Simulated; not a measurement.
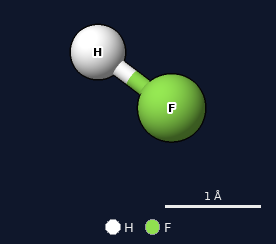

HF, before the relaxation. A ball-and-stick model, seen from a free direction.

It is one of the separated products of a reaction.

Level of theory: RKS PBE0-D4/def2-TZVP.

Input
```yaml
crystal:
  periodic: [false, false, false]
  atoms:
    - {symbol: H, position_ang: [0.992895, 0.795166, 0.638412]}
    - {symbol: F, position_ang: [1.796707, 1.270100, 0.283957]}
basis:
  gaussian: {orbitals: def2-TZVP}
hamiltonian: {xc: pbe0, dispersion: d4}
relax: {f_tol: 0.005, max_steps: 200}
```

Command:
```bash
dft run in.yaml --threads 4 --pin off --events-out ev --progress --plain --max-ram 9574MiB
```

Q: Predict the outcome.

A: The energy falls by 15.1 kJ/mol in 4 geometry steps. Largest force component: 2.9 eV/Å at the start, 0.00068 eV/Å at the end. The largest moves after the best rigid fit, 0.039 Å, are those of H1 and F2. Largest moves by element: F 0.039 Å, H 0.039 Å. Near-neighbour distances that change, for instance: H1–F2 0.999 → 0.920 Å.

The structure at the end:

```xyz
2

H     1.0245    0.8139    0.6245
F     1.7651    1.2514    0.2979
```

Run time: the PBE0-D4/def2-TZVP relaxation behind this (2 atoms in its input) needed 0.8 s of wall time on 4 threads of AMD EPYC 9R14. The host was shared with other jobs. The program was a development build.
